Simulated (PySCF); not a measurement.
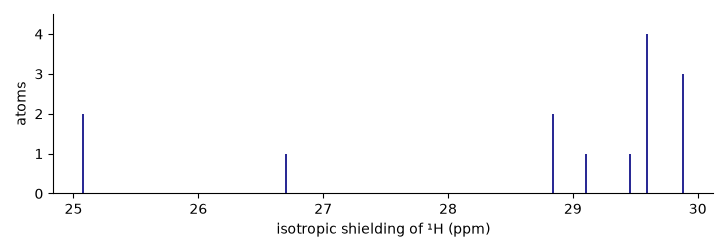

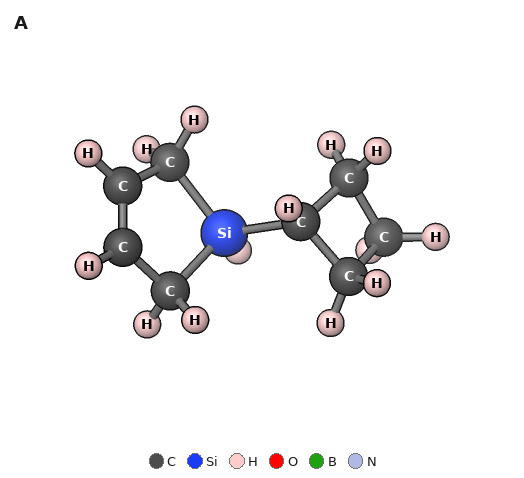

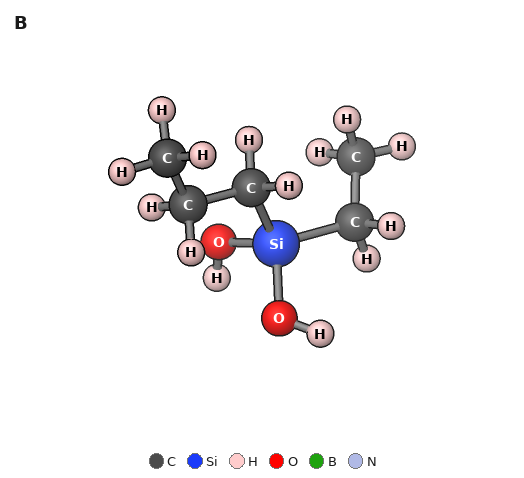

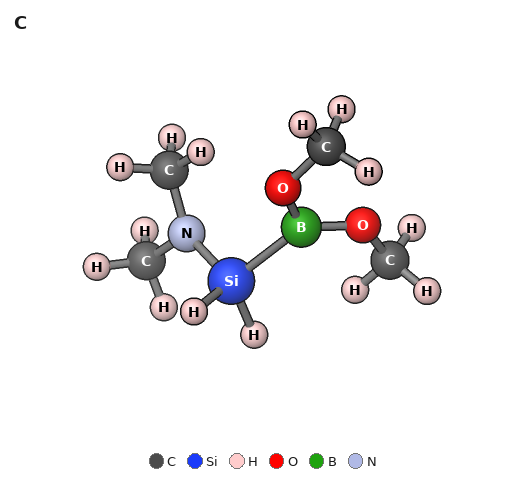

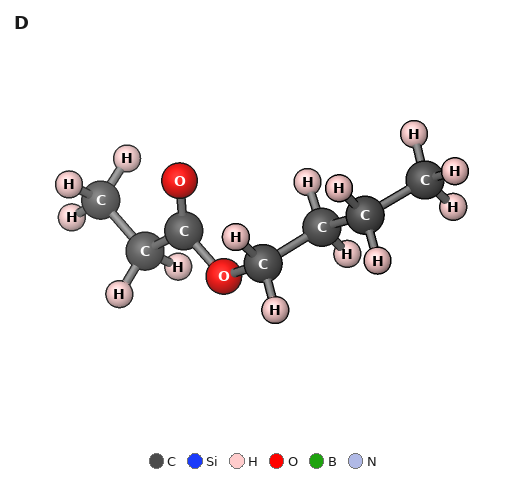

The sticks are computed shieldings of one of the molecules, for one fixed geometry (PBE0-D3(BJ)/def2-SVP) with near-equal lines merged to their mean. Low shielding means a high chemical shift. Method: GIAO PBE0/pcSseg-1 NMR shielding, non-relativistic, IEF-PCM methanol (PySCF 2.14.0).

**Which molecule gives this pattern?**

A, `C1=CC[SiH](C2CCC2)C1`. Its 14 H atoms give lines at 25.08 (2 atoms), 26.70, 28.84 (2 atoms), 29.11, 29.45, 29.59 (4 atoms), 29.89 (3 atoms) ppm.

Time and hardware: 4 timed runs behind this (PBE0/pcSseg-1 NMR shielding; inputs of 22 to 23 atoms) took 59 s to 2.1 min of wall time each, on one thread (processor not recorded).
